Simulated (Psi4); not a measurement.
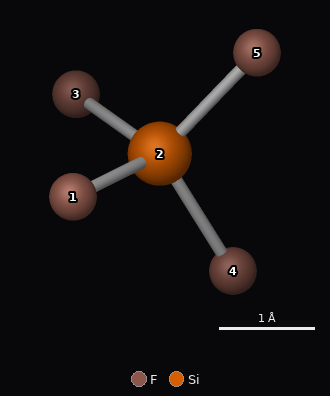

The input geometry (ball-and-stick view, seen at a tilt; atoms are numbered from 1 in the order of the input). Bond lengths as drawn: F–Si 1.56 Å.

**Property calculation, with input and output: SiF4**

System: SiF4.
Method: CASSCF/cc-pVDZ, RHF (Psi4 1.11).

The geometry comes from this level: PBE0-D4/def2-TZVP.

## What the program printed
```
Psi4 1.11 release

   => Loading Basis Set <=

    Name: CC-PVDZ
    Role: ORBITAL
    Keyword: BASIS

         ---------------------------------------------------------
                                   SCF
                              RHF Reference
                        1 Threads,   1525 MiB Core
         ---------------------------------------------------------

  ==> Geometry <==

    Molecular point group: c1
    Full point group: C1

    Geometry (in Bohr), charge = 0, multiplicity = 1:

       Center              X                  Y                   Z               Mass
    ------------   -----------------  -----------------  -----------------  -----------------
         F            0.270608781827    -1.496530810000     2.529322830000    18.998403162730
         SI           0.000000001827    -0.000000000000     0.000000000000    27.976926534650
         F           -1.978732228173     2.162640370000     0.343457720000    18.998403162730
         F           -0.901833998173    -1.828895840000    -2.133576380000    18.998403162730
         F            2.609957441827     1.162786280000    -0.739204170000    18.998403162730

  Running in c1 symmetry.

  Rotational constants: A =      0.13642  B =      0.13642  C =      0.13642 [cm^-1]
  Rotational constants: A =   4089.80896  B =   4089.68736  C =   4089.67880 [MHz]
  Nuclear repulsion =  271.610939672797542

  Charge       = 0
  Multiplicity = 1
  Electrons    = 50
  Nalpha       = 25
  Nbeta        = 25

  ==> Algorithm <==

  SCF Algorithm Type is DF.
  DIIS enabled.
  MOM disabled.
  Fractional occupation disabled.
  Guess Type is SAD.
  Energy threshold   = 1.00e-08
  Density threshold  = 1.00e-08
  Integral threshold = 1.00e-12

  ==> Primary Basis <==

  Basis Set: CC-PVDZ
    Blend: CC-PVDZ
    Number of shells: 32
    Number of basis functions: 74
    Number of Cartesian functions: 79
    Spherical Harmonics?: true
    Max angular momentum: 2

   => Loading Basis Set <=

    Name: (CC-PVDZ AUX)
    Role: JKFIT
    Keyword: DF_BASIS_SCF

  ==> Integral Setup <==

  DFHelper Memory: AOs need 0.018 GiB; user supplied 1.118 GiB.
  SCF_SUBTYPE=INCORE selected. In-core MEM_DF algorithm will be used.
  Using in-core AOs.

  ==> MemDFJK: Density-Fitted J/K Matrices <==

    J tasked:                   Yes
    K tasked:                   Yes
    wK tasked:                   No
    Memory [MiB]:              1144
    Algorithm:                 Core
    Schwarz Cutoff:           1E-12
    Mask sparsity (%):       0.0000
    Fitting Condition:        1E-10

   => Auxiliary Basis Set <=

  Basis Set: (CC-PVDZ AUX)
    Blend: CC-PVDZ-JKFIT
    Number of shells: 132
    Number of basis functions: 392
    Number of Cartesian functions: 454
    Spherical Harmonics?: true
    Max angular momentum: 3

  Minimum eigenvalue in the overlap matrix is 3.8282602682E-02.
  Reciprocal condition number of the overlap matrix is 1.2645170741E-02.
    Using symmetric orthogonalization.

  ==> Pre-Iterations <==

  SCF Guess: Superposition of Atomic Densities via on-the-fly atomic UHF (no occupation information).

   -------------------------
    Irrep   Nso     Nmo
   -------------------------
     A         74      74
   -------------------------
    Total      74      74
   -------------------------

  ==> Iterations <==

                           Total Energy        Delta E     RMS |[F,P]|

   @DF-RHF iter SAD:  -685.91533452758813   -6.85915e+02   0.00000e+00
   @DF-RHF iter   1:  -686.83786562460773   -9.22531e-01   7.03965e-03 ADIIS/DIIS
   @DF-RHF iter   2:  -686.90531309972687   -6.74475e-02   4.19641e-03 ADIIS/DIIS
   @DF-RHF iter   3:  -686.93371970803582   -2.84066e-02   2.72029e-04 ADIIS/DIIS
   @DF-RHF iter   4:  -686.93393232145934   -2.12613e-04   5.38878e-05 DIIS
   @DF-RHF iter   5:  -686.93394437845279   -1.20570e-05   1.36067e-05 DIIS
   @DF-RHF iter   6:  -686.93394550299320   -1.12454e-06   1.64373e-06 DIIS
   @DF-RHF iter   7:  -686.93394551691404   -1.39208e-08   1.08072e-07 DIIS
   @DF-RHF iter   8:  -686.93394551694632   -3.22871e-11   1.72432e-08 DIIS
   @DF-RHF iter   9:  -686.93394551694928   -2.95586e-12   1.49446e-09 DIIS
  Energy and wave function converged.

  ==> Post-Iterations <==

    Orbital Energies [Eh]
    ---------------------

    Doubly Occupied:

       1A    -68.995628     2A    -26.349840     3A    -26.349839
       4A    -26.349839     5A    -26.349824     6A     -6.328851
       7A     -4.437741     8A     -4.437741     9A     -4.437741
      10A     -1.687516    11A     -1.647062    12A     -1.647060
      13A     -1.647060    14A     -0.869734    15A     -0.787156
      16A     -0.787153    17A     -0.787153    18A     -0.732405
      19A     -0.732402    20A     -0.709459    21A     -0.709459
      22A     -0.709459    23A     -0.679967    24A     -0.679966
      25A     -0.679966

    Virtual:

      26A      0.174258    27A      0.240159    28A      0.240160
      29A      0.240167    30A      0.476356    31A      0.476356
      32A      0.476361    33A      0.489656    34A      0.668532
      35A      0.668542    36A      0.899959    37A      0.899960
      38A      0.899962    39A      1.491180    40A      1.491191
      41A      1.491192    42A      1.495079    43A      1.503919
      44A      1.503929    45A      1.511934    46A      1.511939
      47A      1.511939    48A      1.673405    49A      1.673413
      50A      1.673413    51A      2.485484    52A      2.485485
      53A      2.485497    54A      2.670879    55A      3.870349
      56A      3.870350    57A      3.870350    58A      3.905272
      59A      3.905272    60A      3.905272    61A      3.912153
      62A      3.912154    63A      3.915046    64A      3.915046
      65A      3.915047    66A      4.052580    67A      4.052583
      68A      4.052583    69A      4.219651    70A      4.239152
      71A      4.239172    72A      4.292222    73A      4.292223
      74A      4.292239

    Final Occupation by Irrep:
              A
    DOCC [    25 ]
    NA   [    25 ]
    NB   [    25 ]

  @DF-RHF Final Energy:  -686.93394551694928

   => Energetics <=

    Nuclear Repulsion Energy =            271.6109396727975422
    One-Electron Energy =               -1498.0297277531599320
    Two-Electron Energy =                 539.4848425634131672
    Total Energy =                       -686.9339455169492794

Computation Completed

Properties will be evaluated at   0.000000,   0.000000,   0.000000 [a0]

Properties computed using the SCF density matrix

 Multipole Moments:

 ------------------------------------------------------------------------------------
     Multipole            Electronic (a.u.)      Nuclear  (a.u.)        Total (a.u.)
 ------------------------------------------------------------------------------------

 L = 1.  Multiply by 2.5417464519 to convert [e a0] to [Debye]
 Dipole X            :         -0.0000009            0.0000000           -0.0000009
 Dipole Y            :         -0.0000024           -0.0000000           -0.0000024
 Dipole Z            :          0.0000006           -0.0000000            0.0000006
 Magnitude           :                                                    0.0000026

 ------------------------------------------------------------------------------------

	total time  =          1 seconds =       0.02 minutes
  Constructing Basis Sets for MCSCF...

   => Loading Basis Set <=

    Name: (CC-PVDZ AUX)
    Role: JKFIT
    Keyword: DF_BASIS_SCF

         ---------------------------------------------------------
                Multi-Configurational Self-Consistent Field
                            (a 'D E T C I' module)

         ---------------------------------------------------------

   ==> Parameters <==

    EX LEVEL       =        2      H0 BLOCKSIZE  =     1000
    VAL EX LEVEL   =        0      H0 GUESS SIZE =     1000
    H0COUPLINGSIZE =        0      H0 COUPLING   =       NO
    MAXITER        =       12      NUM PRINT     =       20
    NUM ROOTS      =        1      ICORE         =        1
    PRINT LVL      =        1      FCI           =      YES
    R CONV         = 1.00e-07      MIXED         =      YES
    E CONV         = 1.00e-06      MIXED4        =      YES
    R4S            =       NO      REPL OTF      =       NO
    DIAG METHOD    =      SEM      FOLLOW ROOT   =        0
    PRECONDITIONER = DAVIDSON      UPDATE        = DAVIDSON
    S              =   0.0000      Ms0           =      YES
    GUESS VECTOR   =  H0BLOCK      OPENTYPE      =     NONE
    COLLAPSE SIZE  =        1      HD AVG        = EVANGELISTI
    MAX NUM VECS   =       13      REF SYM       =     AUTO
    IOPEN        =       NO

    EX ALLOW       =  1  1
    STATE AVERAGE  =  0(1.00)

   ==> CI Orbital and Space information <==

   ------------------------------------
               Space    Total     A
   ------------------------------------
                 Nso       74    74
                 Nmo       74    74
               Ndocc       25    25
               Nsocc        0     0
   ------------------------------------
               MCSCF Spaces
   ------------------------------------
         Frozen DOCC        0     0
     Restricted DOCC       24    24
              Active        2     2
     Restricted UOCC       48    48
         Frozen UOCC        0     0
   ------------------------------------

   ==> Setting up CI strings <==

    There are 2 alpha and 2 beta strings
    The CI space requires 4 (4.00E+00) determinants and 1 blocks

   ==> Setting up DF-MCSCF integrals <==

  DFHelper Memory: AOs need 0.018 GiB; user supplied 1.192 GiB.
  SCF_SUBTYPE=INCORE selected. In-core MEM_DF algorithm will be used.
  Using in-core AOs.

  ==> MemDFJK: Density-Fitted J/K Matrices <==

    J tasked:                   Yes
    K tasked:                   Yes
    wK tasked:                   No
    Memory [MiB]:              1220
    Algorithm:                 Core
    Schwarz Cutoff:           1E-12
    Mask sparsity (%):       0.0000
    Fitting Condition:        1E-10

   => Auxiliary Basis Set <=

  Basis Set: (CC-PVDZ AUX)
    Blend: CC-PVDZ-JKFIT
    Number of shells: 132
    Number of basis functions: 392
    Number of Cartesian functions: 454
    Spherical Harmonics?: true
    Max angular momentum: 3

  DFHelper Memory: AOs need 0.018 GiB; user supplied 1.192 GiB.
  SCF_SUBTYPE=INCORE selected. In-core MEM_DF algorithm will be used.
  Using in-core AOs.

   ==> Starting DF-MCSCF iterations <==

           Iter         Total Energy       Delta E   Orb RMS    CI RMS  NCI NORB
   @DF-MCSCF  1:   -686.933964590582   -1.9074e-05  6.74e-06  6.70e-16    1    1  Initial CI
   @DF-MCSCF  2:   -686.934224593111   -2.6000e-04  4.80e-05  1.35e-14    2    1  TS
   @DF-MCSCF  3:   -686.934716828096   -4.9223e-04  1.10e-04  1.65e-14    2    1  TS
   @DF-MCSCF  4:   -686.936167099403   -1.4503e-03  3.67e-04  1.53e-14    2    1  TS, DIIS
   @DF-MCSCF  5:   -686.939089210580   -2.9221e-03  6.99e-04  1.67e-14    2    1  TS, DIIS
   @DF-MCSCF  6:   -686.939201784835   -1.1257e-04  6.94e-04  3.16e-14    2    1  TS, DIIS
   @DF-MCSCF  7:   -686.939178473139    2.3312e-05  6.93e-04  4.18e-14    2    1  TS, DIIS
   @DF-MCSCF  8:   -686.939184993021   -6.5199e-06  6.94e-04  3.24e-14    2    1  TS, DIIS
   @DF-MCSCF  9:   -686.939132808011    5.2185e-05  6.75e-04  3.23e-14    2    1  TS, DIIS
   @DF-MCSCF 10:   -686.939179094932   -4.6287e-05  6.62e-04  2.90e-14    2    1  TS, DIIS
   @DF-MCSCF 11:   -686.939179425497   -3.3057e-07  6.59e-04  2.15e-14    2    1  TS, DIIS
   @DF-MCSCF 12:   -686.939463790058   -2.8436e-04  4.62e-04  2.30e-14    3    1  TS, DIIS
   @DF-MCSCF 13:   -686.940770276923   -1.3065e-03  5.18e-04  1.97e-14    2    1  TS, DIIS
   @DF-MCSCF 14:   -686.940212697410    5.5758e-04  3.24e-04  1.87e-14    2    1  TS, DIIS
   @DF-MCSCF 15:   -686.940405337811   -1.9264e-04  2.81e-04  2.89e-14    2    1  TS, DIIS
   @DF-MCSCF 16:   -686.940496817836   -9.1480e-05  2.38e-04  3.19e-14    2    1  TS, DIIS
   @DF-MCSCF 17:   -686.940648924649   -1.5211e-04  2.04e-04  2.72e-14    2    1  TS, DIIS
   @DF-MCSCF 18:   -686.940836488659   -1.8756e-04  1.65e-04  2.57e-14    2    1  TS, DIIS
   @DF-MCSCF 19:   -686.940883652719   -4.7164e-05  1.32e-04  2.93e-14    2    1  TS, DIIS
   @DF-MCSCF 20:   -686.941030393014   -1.4674e-04  1.29e-04  3.06e-14    2    1  TS, DIIS
   @DF-MCSCF 21:   -686.941067793371   -3.7400e-05  1.42e-04  3.25e-14    2    1  TS, DIIS
   @DF-MCSCF 22:   -686.941008127743    5.9666e-05  1.19e-04  2.99e-14    2    1  TS, DIIS
   @DF-MCSCF 23:   -686.940929209345    7.8918e-05  8.48e-05  2.05e-14    2    1  TS, DIIS
   @DF-MCSCF 24:   -686.940968332761   -3.9123e-05  5.56e-05  1.67e-14    2    1  TS, DIIS
   @DF-MCSCF 25:   -686.940989041813   -2.0709e-05  3.73e-05  1.36e-14    2    1  TS, DIIS
   @DF-MCSCF 26:   -686.940990856226   -1.8144e-06  2.92e-05  1.31e-14    2    1  TS, DIIS
   @DF-MCSCF 27:   -686.940996499262   -5.6430e-06  2.12e-05  1.74e-14    2    1  TS, DIIS
   @DF-MCSCF 28:   -686.941002049876   -5.5506e-06  1.66e-05  5.21e-15    2    1  TS, DIIS
   @DF-MCSCF 29:   -686.941003181581   -1.1317e-06  1.48e-05  1.27e-15    2    1  TS, DIIS
   @DF-MCSCF 30:   -686.941004044275   -8.6269e-07  1.29e-05  4.33e-15    2    1  TS, DIIS

          @DF-MCSCF has converged!

   @DF-MCSCF Final Energy: -686.941004044274905

   Computing CI Natural Orbitals

   ==> Starting CI iterations <==

    H0 Block Eigenvalue = -686.94100404

    Simultaneous Expansion Method (Block Davidson Method)
    Using 1 initial trial vectors

     Iter   Root       Total Energy       Delta E      C RMS

   @CI  0:     0   -686.941004044275   -2.3134E+00   6.3168E-13
    Warning: Norm of correction (root 0) is < 1.0E-13
   @CI  1:     0   -686.941004044275   0.0000E+00   1.5788E-14 c

   ==> Energetics <==

    SCF energy =         -686.933945516949279
    Total MCSCF energy = -686.941004044274905

   ==> MCSCF root 0 information <==

    MCSCF Root 0 energy =  -686.941004044274678

   Active Space Natural occupation numbers:

         A   1.993763         A   0.006237

   The 4 most important determinants:

    *   1    0.998439  (    0,    0)  25AX
    *   2   -0.055845  (    1,    1)  26AX

Properties will be evaluated at   0.000000,   0.000000,   0.000000 [a0]

Properties computed using the CASSCF density matrix

 Multipole Moments:

 ------------------------------------------------------------------------------------
     Multipole            Electronic (a.u.)      Nuclear  (a.u.)        Total (a.u.)
 ------------------------------------------------------------------------------------

 L = 1.  Multiply by 2.5417464519 to convert [e a0] to [Debye]
 Dipole X            :          0.0004780            0.0000000            0.0004780
 Dipole Y            :         -0.0000375           -0.0000000           -0.0000375
 Dipole Z            :         -0.0010240           -0.0000000           -0.0010240
 Magnitude           :                                                    0.0011307

 ------------------------------------------------------------------------------------

Properties will be evaluated at   0.000000,   0.000000,   0.000000 [a0]

Properties computed using the CASSCF density matrix

 Multipole Moments:

 ------------------------------------------------------------------------------------
     Multipole            Electronic (a.u.)      Nuclear  (a.u.)        Total (a.u.)
 ------------------------------------------------------------------------------------

 L = 1.  Multiply by 2.5417464519 to convert [e a0] to [Debye]
 Dipole X            :          0.0004780            0.0000000            0.0004780
 Dipole Y            :         -0.0000375           -0.0000000           -0.0000375
 Dipole Z            :         -0.0010240           -0.0000000           -0.0010240
 Magnitude           :                                                    0.0011307

 L = 2.  Multiply by 1.3450342976 to convert [e a0^2] to [Debye ang]
 Quadrupole XX       :       -128.9966094          104.5241348          -24.4724746
 Quadrupole XY       :          0.0406732           -0.0006968            0.0399764
 Quadrupole XZ       :          0.0216285           -0.0028224            0.0188062
 Quadrupole YY       :       -129.0068697          104.5219479          -24.4849219
 Quadrupole YZ       :          0.0146300            0.0010664            0.0156964
 Quadrupole ZZ       :       -129.0376320          104.5260734          -24.5115586
 Traceless XX        :          0.0170943            0.0000828            0.0171771
 Traceless YY        :          0.0068340           -0.0021042            0.0047298
 Traceless ZZ        :         -0.0239283            0.0020214           -0.0219069

 ------------------------------------------------------------------------------------
  Mulliken Charges: (a.u.)
   Center  Symbol    Alpha    Beta     Spin     Total
       1     F     4.69336  4.69336  0.00000 -0.38671
       2    SI     6.23301  6.23301  0.00000  1.53398
       3     F     4.69335  4.69335  0.00000 -0.38670
       4     F     4.69013  4.69013  0.00000 -0.38027
       5     F     4.69015  4.69015  0.00000 -0.38030

   Total alpha = 25.00000, Total beta = 25.00000, Total charge = -0.00000

  Lowdin Charges: (a.u.)
   Center  Symbol    Alpha    Beta     Spin     Total
       1     F     4.56993  4.56993  0.00000 -0.13986
       2    SI     6.72481  6.72481  0.00000  0.55038
       3     F     4.56992  4.56992  0.00000 -0.13985
       4     F     4.56767  4.56767  0.00000 -0.13534
       5     F     4.56767  4.56767  0.00000 -0.13533

  Total alpha = 25.00000, Total beta = 25.00000, Total charge = -0.00000

    Psi4 run time: 0:00:02.52
```

This output came from the following input.

## Input (f4si.inp)
```
memory 1600 MB

molecule {
  0 1
  F      0.27060878    -1.49653081     2.52932283
  Si     0.00000000     0.00000000     0.00000000
  F     -1.97873223     2.16264037     0.34345772
  F     -0.90183400    -1.82889584    -2.13357638
  F      2.60995744     1.16278628    -0.73920417
  units au
  symmetry c1
}

set basis cc-pVDZ
set puream true
set scf_type df
set restricted_docc [24]
set active [2]
set mcscf_type df
set mcscf_maxiter 80
set mcscf_r_convergence 0.0001
set mcscf_e_convergence 1e-06
set nat_orbs true

energy_value, wavefunction = energy('casscf', return_wfn=True)
oeprop(wavefunction, 'DIPOLE', 'QUADRUPOLE', 'MULLIKEN_CHARGES', 'LOWDIN_CHARGES', title='CASSCF')
```

Launched with:
```bash
psi4 f4si.inp f4si.out -n 1
```

## Summary

```tsv
quantity	value
outcome	converged
total energy	−686.941004 hartree
SCF energy	−686.933946 hartree
CASSCF energy	−686.941004 hartree
correlation energy	−0.007059 hartree
basis functions	74
hardware	1 thread of AMD EPYC (Zen 5), 16 GiB of memory available, shared host
wall time	3.3 s
peak memory	0.27 GiB
```

Further notes kept with the run: active space taken by orbital order; may be a local solution.
